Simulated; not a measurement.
## Geometry relaxation of Se

Se (2 atoms in the cell), computed with DFT, PBE, PAW with the program's default frozen-core files, scalar-relativistic, no spin polarisation.

Its volume is 0.68 times that of the source entry. It belongs to a series of runs on one base structure; here: shape and atoms relaxed at 0.68 of the volume. Figures and captions count atoms from 1; the log counts them from 0 in places.

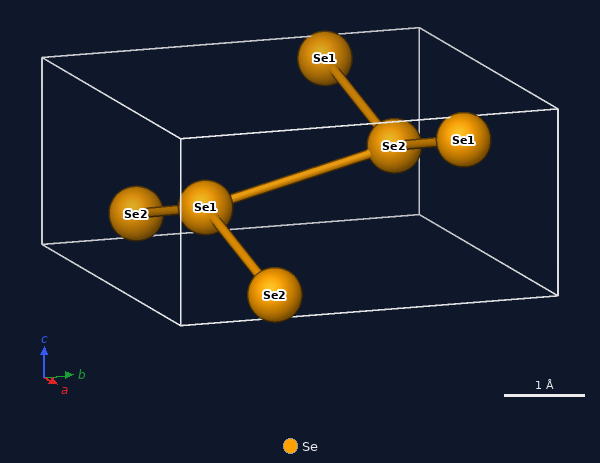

Fig. 1: The starting structure (ball-and-stick view of the cell 2 times as large as that of the calculation, set on its symmetry axes, seen slightly off an axis; atoms are numbered from 1 in the order of the input).

The input
```yaml
crystal:
  lattice:
    - [-2.5307091548, 2.5307091548, 1.2049110292]
    - [2.5307091548, -2.5307091548, 1.2049110292]
    - [2.5307091548, 2.5307091548, -1.2049110292]
  atoms:
    - { symbol: Se, position: [-0.375, -0.125, -0.25] }
    - { symbol: Se, position: [0.375, 0.125, 0.25] }
kpoints:
  mp_grid: { grid: [16, 16, 16] }
scf:
  occupations: { method: fermi_dirac, width: 0.1 }
hamiltonian:
  xc: pbe
  pseudopotentials: { kind: paw }
output:
  forces: true
  stress: true
relax:
  f_tol: 0.005
  max_steps: 30
  cell: { stress_tol: 0.23, fix: [volume] }
```

Launch command:
```bash
dft run input.yaml --threads 1 --pin off --max-ram 2048MiB --backend cpu --events-out ev --progress --plain --runs-dir out
```

What the program printed
```
Engine: dft, x86_64-unknown-linux-gnu
Pseudopotentials: kind: paw
Pseudopotential: Se, paw, valence charge 16, recommended cutoff 420 eV (normal), Se.paw
Functional definition: PBE
  parameter kappa = 0.804
  parameter beta = 0.06672455060314922
  exchange = pbe_x(kappa = kappa, mu = beta*pi^2/3)
  correlation = pbe_c(beta = beta)
Crystal: 2 atoms, lattice volume = 30.867 Å³
Basis set: ecut = 420 eV, 617 PW (Γ), exchange–correlation on 54×54×54 points (8 copies of the dense FFT grid, shifted against one another)
Bands: 20, of which v1, the nominal top of the filled ones, is band 16 counted from 1 (15 counted from 0)
Symmetry: 16 space group operations
Space group: I41/amd (ITA 141), of the structure as read, at distance tolerance 3.1e-5 Å
k-points: 349 of 4096
Non-local potential: Se, projectors of the file, l = 0: 2, l = 1: 2, l = 2: 3, l = 3: 1
PAW form: soft (Blöchl's): semilocal exchange-correlation on the pseudo side does not see the compensation charge
PAW one-centre angular grid: Se, 590 points (default); XC on 64 Gauss nodes
Initial density: superposition of atomic densities (neutral atoms: chi_scale 0, normalization atom), corrected by the library's trained network
Initial wavefunctions: pseudopotential atomic-orbital guess
Functional: x = pbe(κ = 0.804, μ = 0.2195149727645171), c = pbe(β = 0.06672455060314922)
SCF iter   1: F=—  HF=-10935.483811 eV  |F-HF|=—  |Δ(HF+E_count)|=         —  Δρ=3.18e-3  dr2=2.14e-3  ethr=1.77e-3  ⟨swp⟩=5.1  Hψ=31822  notcnv=0
preconditioner: auto → none  [metal: Δε(μ)=0.006 eV  Ē_g=13.119 eV  σ=0.100 eV  W_gap=0.01  n_scr=8 (ndim 8)  ℏωp=23.2 eV  f_vac=0.000  D(μ)=1.26/eV (n_scr^D=8)  sad-step TF]
SCF iter   2: F=—  HF=-10935.483325 eV  |F-HF|=—  |Δ(HF+E_count)|=   4.86e-4  Δρ=2.01e-3  dr2=9.21e-4  ethr=6.68e-6  ⟨swp⟩=1.4  Hψ=10313  notcnv=0
SCF iter   3: F=—  HF=-10935.483235 eV  |F-HF|=—  |Δ(HF+E_count)|=   9.04e-5  Δρ=3.43e-4  dr2=2.88e-5  ethr=2.88e-6  ⟨swp⟩=2.2  Hψ=12338  notcnv=0
SCF iter   4: F=—  HF=-10935.483165 eV  |F-HF|=—  |Δ(HF+E_count)|=   7.00e-5  Δρ=1.50e-4  dr2=3.67e-6  ethr=9.01e-8  ⟨swp⟩=2.0  Hψ=12566  notcnv=0
SCF iter   5: F=—  HF=-10935.483165 eV  |F-HF|=—  |Δ(HF+E_count)|=   6.63e-8  Δρ=4.83e-5  dr2=5.47e-7  ethr=1.15e-8  ⟨swp⟩=2.0  Hψ=12591  notcnv=0
SCF iter   6: F=—  HF=-10935.483164 eV  |F-HF|=—  |Δ(HF+E_count)|=   1.03e-6  Δρ=1.50e-5  dr2=4.92e-8  ethr=3.13e-10  ⟨swp⟩=5.0  Hψ=28219  notcnv=0
SCF iter   7: F=-10935.483164 eV  HF=-10935.483164 eV  |F-HF|=5.94e-9  |Δ(HF+E_count)|=   9.74e-8  Δρ=2.81e-6  dr2=1.69e-9  ethr=1.54e-10  ⟨swp⟩=4.5  Hψ=26071  notcnv=0
SCF 1 converged in 7 iterations: F = -10935.483164 eV  dr2 = 1.69e-9
  greatest PAW one-centre occupation: 1.000 electrons in one spin orbital (limit 2), on the Se atom at site 1 (counted from 0), in its partial waves of l = 2
relax step   1: F+E_penalty+E_count = -10935.48316353 eV  Δ(F+E_penalty+E_count) = +0.000e0 eV  max|allowed force component| = 3.469e-18 eV/Å  Δτ_max = 0.0000 Å  P = +57.899 GPa  Ω = 30.867 Å³  fix = [volume]  reactions: volume +57.899 GPa  (7 SCF iters, dr2 threshold 1.00e-7 eV, accepted)
Basis set: ecut = 420 eV, 633 PW (Γ), exchange–correlation on 54×54×54 points (8 copies of the dense FFT grid, shifted against one another)
Initial density: handed on by an earlier stage of this run
Initial wavefunctions: those handed on with the density
iter 1 solved again at ethr=2.18e-6 eV; its pass at ethr=3.10e-3 eV (dr2=6.97e-4 eV) is discarded
SCF iter   1: F=—  HF=-10935.574751 eV  |F-HF|=—  |Δ(HF+E_count)|=         —  Δρ=1.98e-3  dr2=6.17e-4  ethr=2.18e-6  ⟨swp⟩=2.0  Hψ=45713  notcnv=0
preconditioner: auto → none  [metal: Δε(μ)=0.005 eV  Ē_g=13.058 eV  σ=0.100 eV  W_gap=0.01  n_scr=8 (ndim 8)  ℏωp=23.2 eV  f_vac=0.000  D(μ)=1.10/eV (n_scr^D=8)]
SCF iter   2: F=—  HF=-10935.574765 eV  |F-HF|=—  |Δ(HF+E_count)|=   1.34e-5  Δρ=8.97e-4  dr2=1.08e-4  ethr=1.93e-6  ⟨swp⟩=2.3  Hψ=9539  notcnv=0
SCF iter   3: F=—  HF=-10935.574812 eV  |F-HF|=—  |Δ(HF+E_count)|=   4.69e-5  Δρ=1.22e-4  dr2=2.01e-6  ethr=3.37e-7  ⟨swp⟩=2.0  Hψ=8838  notcnv=0
iter 4 did not close the SCF: its close was put off for the readings that it lacked (scf_convergence_deferred on its scf_iter line)
SCF iter   4: F=-10935.574813 eV  HF=-10935.574813 eV  |F-HF|=3.63e-8  |Δ(HF+E_count)|=   1.25e-6  Δρ=2.47e-5  dr2=7.97e-8  ethr=6.29e-9  ⟨swp⟩=2.0  Hψ=12614  notcnv=0
iter 5 did not close the SCF: its close was put off for the readings that it lacked (scf_convergence_deferred on its scf_iter line)
SCF iter   5: F=-10935.574813 eV  HF=-10935.574813 eV  |F-HF|=6.33e-10  |Δ(HF+E_count)|=   1.08e-8  Δρ=3.60e-6  dr2=1.06e-9  ethr=2.49e-10  ⟨swp⟩=2.0  Hψ=12577  notcnv=0
SCF iter   6: F=-10935.574813 eV  HF=-10935.574813 eV  |F-HF|=1.82e-12  |Δ(HF+E_count)|=  6.88e-10  Δρ=3.34e-7  dr2=8.95e-12  ethr=3.31e-12  ⟨swp⟩=1.9  Hψ=19791  notcnv=0
SCF 2 converged in 6 iterations: F = -10935.574813 eV  dr2 = 8.95e-12
relax step   2: F+E_penalty+E_count = -10935.57481302 eV  Δ(F+E_penalty+E_count) = -9.165e-2 eV  max|allowed force component| = 6.939e-18 eV/Å  Δτ_max = 0.0000 Å  P = +55.647 GPa  Ω = 30.867 Å³  energy of the carried Pulay correction = -4.288e-7 eV  fix = [volume]  reactions: volume +55.647 GPa  (6 SCF iters, dr2 threshold 2.00e-7 eV, accepted)
Basis set: ecut = 420 eV, 593 PW (Γ), exchange–correlation on 54×54×54 points (8 copies of the dense FFT grid, shifted against one another)
iter 1 solved again at ethr=1.20e-6 eV; its pass at ethr=3.10e-3 eV (dr2=3.86e-4 eV) is discarded
SCF iter   1: F=—  HF=-10935.597713 eV  |F-HF|=—  |Δ(HF+E_count)|=         —  Δρ=1.49e-3  dr2=3.30e-4  ethr=1.20e-6  ⟨swp⟩=2.8  Hψ=48532  notcnv=0
preconditioner: auto → none  [metal: Δε(μ)=0.006 eV  Ē_g=13.017 eV  σ=0.100 eV  W_gap=0.02  n_scr=8 (ndim 8)  ℏωp=23.2 eV  f_vac=0.000  D(μ)=1.14/eV (n_scr^D=8)]
SCF iter   2: F=—  HF=-10935.597797 eV  |F-HF|=—  |Δ(HF+E_count)|=   8.37e-5  Δρ=7.34e-4  dr2=7.47e-5  ethr=1.03e-6  ⟨swp⟩=1.1  Hψ=7262  notcnv=0
SCF iter   3: F=—  HF=-10935.597840 eV  |F-HF|=—  |Δ(HF+E_count)|=   4.37e-5  Δρ=6.30e-5  dr2=5.03e-7  ethr=2.33e-7  ⟨swp⟩=2.2  Hψ=9950  notcnv=0
iter 4 did not close the SCF: its close was put off for the readings that it lacked (scf_convergence_deferred on its scf_iter line)
SCF iter   4: F=-10935.597840 eV  HF=-10935.597840 eV  |F-HF|=1.87e-9  |Δ(HF+E_count)|=   2.78e-7  Δρ=2.18e-5  dr2=7.30e-8  ethr=1.57e-9  ⟨swp⟩=2.0  Hψ=12866  notcnv=0
iter 5 did not close the SCF: its close was put off for the readings that it lacked (scf_convergence_deferred on its scf_iter line)
SCF iter   5: F=-10935.597840 eV  HF=-10935.597840 eV  |F-HF|=7.02e-10  |Δ(HF+E_count)|=   1.09e-8  Δρ=2.11e-6  dr2=1.18e-9  ethr=2.28e-10  ⟨swp⟩=2.2  Hψ=9977  notcnv=0
SCF iter   6: F=-10935.597840 eV  HF=-10935.597840 eV  |F-HF|=1.27e-11  |Δ(HF+E_count)|=  3.78e-10  Δρ=5.50e-7  dr2=4.41e-11  ethr=3.68e-12  ⟨swp⟩=1.7  Hψ=21291  notcnv=0
SCF 3 converged in 6 iterations: F = -10935.597840 eV  dr2 = 4.41e-11
relax step   3: F+E_penalty+E_count = -10935.59784020 eV  Δ(F+E_penalty+E_count) = -2.303e-2 eV  max|allowed force component| = 1.388e-17 eV/Å  Δτ_max = 0.0000 Å  P = +54.505 GPa  Ω = 30.867 Å³  energy of the carried Pulay correction = -8.337e-7 eV  fix = [volume]  reactions: volume +54.505 GPa  (6 SCF iters, dr2 threshold 2.00e-7 eV, accepted)
iter 1 solved again at ethr=1.07e-8 eV; its pass at ethr=3.10e-3 eV (dr2=3.41e-6 eV) is discarded
SCF iter   1: F=—  HF=-10935.598078 eV  |F-HF|=—  |Δ(HF+E_count)|=         —  Δρ=1.30e-4  dr2=2.44e-6  ethr=1.07e-8  ⟨swp⟩=3.0  Hψ=44383  notcnv=0
preconditioner: auto → none  [metal: Δε(μ)=0.003 eV  Ē_g=13.019 eV  σ=0.100 eV  W_gap=0.01  n_scr=8 (ndim 8)  ℏωp=23.2 eV  f_vac=0.000  D(μ)=1.14/eV (n_scr^D=8)]
SCF iter   2: F=—  HF=-10935.598078 eV  |F-HF|=—  |Δ(HF+E_count)|=   6.49e-7  Δρ=6.43e-5  dr2=5.68e-7  ethr=7.62e-9  ⟨swp⟩=1.0  Hψ=6985  notcnv=0
iter 3 did not close the SCF: its close was put off for the readings that it lacked (scf_convergence_deferred on its scf_iter line)
SCF iter   3: F=-10935.598079 eV  HF=-10935.598079 eV  |F-HF|=8.58e-9  |Δ(HF+E_count)|=   3.14e-7  Δρ=4.44e-6  dr2=2.40e-9  ethr=1.77e-9  ⟨swp⟩=2.2  Hψ=9766  notcnv=0
iter 4 did not close the SCF: its close was put off for the readings that it lacked (scf_convergence_deferred on its scf_iter line)
SCF iter   4: F=-10935.598079 eV  HF=-10935.598079 eV  |F-HF|=5.28e-11  |Δ(HF+E_count)|=   3.42e-9  Δρ=1.73e-6  dr2=4.64e-10  ethr=7.49e-12  ⟨swp⟩=2.4  Hψ=13771  notcnv=0
iter 5 did not close the SCF: its close was put off for the readings that it lacked (scf_convergence_deferred on its scf_iter line)
SCF iter   5: F=-10935.598079 eV  HF=-10935.598079 eV  |F-HF|=5.46e-12  |Δ(HF+E_count)|=  4.18e-11  Δρ=1.64e-7  dr2=5.38e-12  ethr=1.45e-12  ⟨swp⟩=2.9  Hψ=13342  notcnv=0
SCF iter   6: F=-10935.598079 eV  HF=-10935.598079 eV  |F-HF|=0.00e0  |Δ(HF+E_count)|=    0.00e0  Δρ=4.99e-8  dr2=3.55e-13  ethr=1.00e-12  ⟨swp⟩=1.1  Hψ=15392  notcnv=0
SCF 4 converged in 6 iterations: F = -10935.598079 eV  dr2 = 3.55e-13
relax step   4: F+E_penalty+E_count = -10935.59807861 eV  Δ(F+E_penalty+E_count) = -2.384e-4 eV  max|allowed force component| = 1.041e-17 eV/Å  Δτ_max = 0.0000 Å  P = +54.575 GPa  Ω = 30.867 Å³  energy of the carried Pulay correction = -7.975e-7 eV  fix = [volume]  reactions: volume +54.575 GPa  (6 SCF iters, dr2 threshold 2.00e-7 eV, accepted)
Basis set: ecut = 420 eV, 593 PW (Γ), exchange–correlation on 50×50×50 points (8 copies of the dense FFT grid, shifted against one another)
Initial wavefunctions: pseudopotential atomic-orbital guess (no wavefunctions were taken with the density)
iter 1 solved again at ethr=3.24e-8 eV; its pass at ethr=3.10e-3 eV (dr2=1.04e-5 eV) is discarded
SCF iter   1: F=—  HF=-10935.596957 eV  |F-HF|=—  |Δ(HF+E_count)|=         —  Δρ=1.05e-3  dr2=7.39e-6  ethr=3.24e-8  ⟨swp⟩=2.5  Hψ=48238  notcnv=0
SCF iter   2: F=—  HF=-10935.597790 eV  |F-HF|=—  |Δ(HF+E_count)|=   8.33e-4  Δρ=5.26e-4  dr2=1.85e-6  ethr=2.31e-8  ⟨swp⟩=1.0  Hψ=6980  notcnv=0
SCF iter   3: F=—  HF=-10935.598067 eV  |F-HF|=—  |Δ(HF+E_count)|=   2.77e-4  Δρ=5.79e-6  dr2=6.50e-9  ethr=5.77e-9  ⟨swp⟩=1.0  Hψ=6980  notcnv=0
iter 4 did not close the SCF: its close was put off for the readings that it lacked (scf_convergence_deferred on its scf_iter line)
SCF iter   4: F=-10935.598067 eV  HF=-10935.598067 eV  |F-HF|=3.64e-11  |Δ(HF+E_count)|=   7.79e-9  Δρ=1.16e-6  dr2=2.78e-10  ethr=2.03e-11  ⟨swp⟩=2.0  Hψ=12570  notcnv=0
iter 5 did not close the SCF: its close was put off for the readings that it lacked (scf_convergence_deferred on its scf_iter line)
SCF iter   5: F=-10935.598067 eV  HF=-10935.598067 eV  |F-HF|=1.82e-12  |Δ(HF+E_count)|=  1.64e-11  Δρ=5.04e-7  dr2=4.22e-11  ethr=1.00e-12  ⟨swp⟩=1.0  Hψ=6980  notcnv=0
SCF iter   6: F=-10935.598067 eV  HF=-10935.598067 eV  |F-HF|=1.82e-12  |Δ(HF+E_count)|=  1.09e-11  Δρ=4.04e-8  dr2=2.63e-13  ethr=1.00e-12  ⟨swp⟩=2.0  Hψ=20736  notcnv=0
SCF 5 converged in 6 iterations: F = -10935.598067 eV  dr2 = 2.63e-13
relax step   5: F+E_penalty+E_count = -10935.59806711 eV  Δ(F+E_penalty+E_count) = +1.150e-5 eV  max|allowed force component| = 3.469e-18 eV/Å  Δτ_max = 0.0000 Å  P = +54.575 GPa  Ω = 30.867 Å³  fix = [volume]  reactions: volume +54.575 GPa  stress off target by 2.72e-2 GPa on what of the cell is left free  SCF on the basis re-selected at this cell (its energy is not comparable with the rows above)  (6 SCF iters)
```

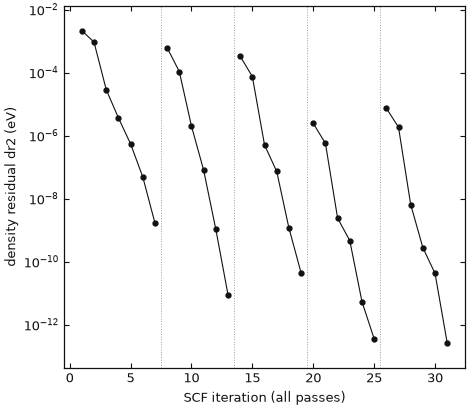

Fig. 2: Convergence of the self-consistent field: density residual dr2 against the SCF iteration. The dotted lines part the SCF passes of the relaxation: geometry steps, rejected trials and re-solves on a re-selected basis. The 5 passes take 6 to 7 iterations each, 31 in all.

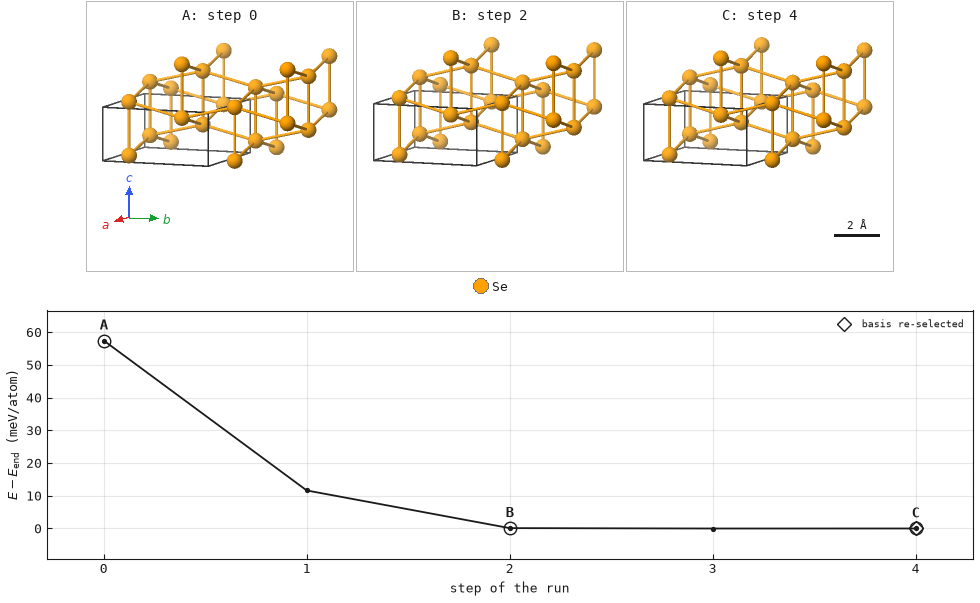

Fig. 3: Frames of the relaxation (ball-and-stick view of the cell 2 times as large as that of the calculation, set on its symmetry axes, repeated 1 × 2 × 2, seen slightly off an axis) above the curves, on which the letters mark them (the first geometry is step 0 here and step 1 in the log).

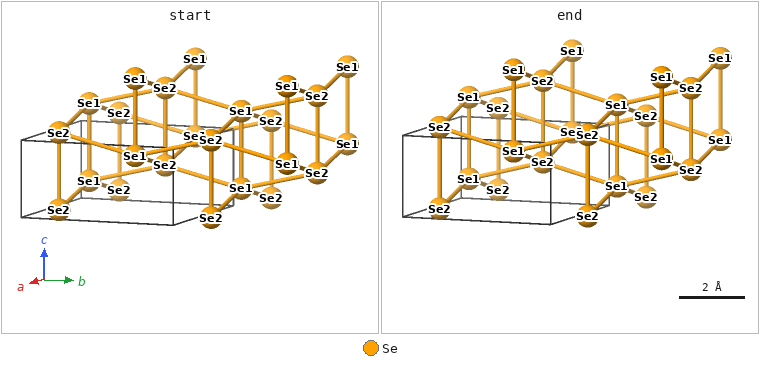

Fig. 4: Before (left) and after (right) the relaxation, at one scale (ball-and-stick view of the cell 2 times as large as that of the calculation, set on its symmetry axes, repeated 1 × 2 × 2, seen slightly off an axis). No atom moves by more than 0.005 Å relative to the cell. The drawn cell changes at constant volume: a = b 5.061 → 4.927 Å (−2.7 %), c 2.410 → 2.543 Å (+5.5 %). Distances before and after: Se1–Se1 2.410 → 2.543 Å, Se1–Se2 2.601 → 2.544 Å. Among the angles that change: Se2–Se1–Se2 153.2° → 151.1°. The space group stays I4_1/amd (No. 141). The energy falls by 57.5 meV per atom in 3 geometry steps. All forces vanish by symmetry, so only the cell relaxes. The pressure goes from 57.90 to 54.58 GPa. A last SCF at the same geometry on a re-selected plane-wave basis shifts the energy by +0.0 meV per atom. (Atoms are counted from 1 in the order of the input.)

```
basis re-selected at this cell: Δ(F+E_penalty+E_count) = +1.150e-5 eV, ΔP = -0.000 GPa vs the last step (what re-selecting the basis moved, of the pressure what is left beyond the Pulay correction that the steps carried, after the strain that the cell walked since its last selection, with what the two solves' SCF thresholds leave and, on support functions, any second-order correction that the steps lacked; it is no measure of the basis error at this ecutwfc). The dense FFT grid was sized anew with the basis: this SCF ran on 25×25×25 points, the steps before it on 27×27×27, so part of this shift can come from that change (see relax.cell in the input reference). This SCF's stress stands 2.72e-2 GPa from its target on what of the cell is left free (relax.cell.stress_tol is 2.30e-1 GPa) and its largest allowed force component is 3.47e-18 eV/Å (relax.f_tol is 5.00e-3 eV/Å): within both
SCF converged after 6 iterations
Free energy (F): -10935.598067 eV
Harris-Foulkes:  -10935.598067 eV  (|F-HF|=1.82e-12)
Internal energy: -10935.560221 eV  (E = F + TS)
E sigma→0 (E₀):  -10935.579144 eV
Entropy (-TS):   -0.037846 eV (-18.923 meV/atom)
Fermi energy:    17.427322 eV
--- Per-component energies (eV) ---
  E_band       = -531.111188
  E_kinetic    = 248.202811
  E_local      = -3634.676838  (includes V_loc(G=0)·N_el)
  E_nonlocal   = -1187.689597
  E_hartree    = 1905.489689
  E_xc         = -213.873674
  E_vxc        = -203.674934  (∫ρ·V_xc dr)
  E_paw        = -3823.622893  (= ΣΔE_a)
  E_vpaw       = 435.749104  (= ΣTr[D̂ρ^β])
  E_aug_tail   = -0.001141  (compensation charges beyond the density's cutoff)
  E_ewald      = -4229.388579
  E_smearing   = -0.037846  (= −TS)
  E_closure    = -0.000000  (closes the sum)
  Σ components = -10935.598067   (vs F -10935.598067, Δ=0.00e0)
--- Forces (eV/Å), atoms counted from 1 ---
  atom   1  Se    -0.00000000     0.00000000     0.00000000
  atom   2  Se    -0.00000000     0.00000000     0.00000000
  max |Σ_I F_I| component: 1.04e-17 eV/Å
--- Stress (GPa, compression-positive) ---
       54.588622      -0.000000       0.000000
       -0.000000      54.588622       0.000000
       -0.000000      -0.000000      54.547803
  P = ⅓ Tr σ = 54.5750 GPa (545.750 kbar)
--- Relaxed structure (4 steps of the walk, 4 accepted, 1 SCFs on fresh bases) ---
  F+E_penalty+E_count = -10935.59806711 eV   max|allowed force component| = 3.469e-18 eV/Å   (the final SCF, on the basis selected at the relaxed cell)
  cell:  # Å, volume = 30.8674 Å³
    - [-2.463524251500965, 2.463524251500965, 1.2715275316960715]
    - [2.463524251500965, -2.463524251500965, 1.2715275316960715]
    - [2.463524251500965, 2.463524251500965, -1.2715275316960715]
  atoms:
    - { symbol: Se, position: [-0.37499999999999994, -0.125, -0.24999999999999997] }
    - { symbol: Se, position: [0.37499999999999994, 0.125, 0.24999999999999997] }
```

Trajectory as extended XYZ (Å, eV, eV/Å), 5 frames, from step=1 to step=5
```
2
Lattice="-2.5307 2.5307 1.2049 2.5307 -2.5307 1.2049 2.5307 2.5307 -1.2049" Properties=species:S:1:pos:R:3:forces:R:3 step=1 energy=-10935.48316 pressure_GPa=57.90
Se    0.0000   -1.2654   -0.3012    0.0000   0.0000   0.0000
Se    0.0000    1.2654    0.3012    0.0000   0.0000   0.0000
2
Lattice="-2.4939 2.4939 1.2408 2.4939 -2.4939 1.2408 2.4939 2.4939 -1.2408" Properties=species:S:1:pos:R:3:forces:R:3 step=2 energy=-10935.57481 pressure_GPa=55.65
Se    0.0000   -1.2469   -0.3102    0.0000   0.0000   0.0000
Se    0.0000    1.2469    0.3102    0.0000   0.0000   0.0000
2
Lattice="-2.4606 2.4606 1.2745 2.4606 -2.4606 1.2745 2.4606 2.4606 -1.2745" Properties=species:S:1:pos:R:3:forces:R:3 step=3 energy=-10935.59784 pressure_GPa=54.51
Se    0.0000   -1.2303   -0.3186    0.0000   0.0000   0.0000
Se    0.0000    1.2303    0.3186    0.0000   0.0000   0.0000
2
Lattice="-2.4635 2.4635 1.2715 2.4635 -2.4635 1.2715 2.4635 2.4635 -1.2715" Properties=species:S:1:pos:R:3:forces:R:3 step=4 energy=-10935.59808 pressure_GPa=54.58
Se    0.0000   -1.2318   -0.3179    0.0000   0.0000   0.0000
Se    0.0000    1.2318    0.3179    0.0000   0.0000   0.0000
2
Lattice="-2.4635 2.4635 1.2715 2.4635 -2.4635 1.2715 2.4635 2.4635 -1.2715" Properties=species:S:1:pos:R:3:forces:R:3 step=5 energy=-10935.59807 pressure_GPa=54.58
Se    0.0000   -1.2318   -0.3179    0.0000   0.0000   0.0000
Se    0.0000    1.2318    0.3179    0.0000   0.0000   0.0000
```

Key numbers

| quantity | value |
| --- | --- |
| outcome | converged |
| space group (tolerance 0.01 Å) | I4₁/amd (141) |
| electrons treated | 32 |
| free energy | −10935.5981 eV |
| Fermi energy | 17.427 eV |
| pressure | 54.58 GPa |
| final volume | 30.87 Å³ |
| largest force (length of the vector) at the end | under 0.001 eV/Å |
| final cell | a = 3.709 Å, b = 3.709 Å, c = 3.709 Å, α = 96.75°, β = 96.75°, γ = 139.90° |
| hardware | 1 thread of Intel Xeon (Granite Rapids), 64 GiB of memory available, shared host |
| wall time | 24 s |
| peak memory | 0.53 GiB |

The cell is under a pressure of 55 GPa at this level, so it is not at its equilibrium volume.
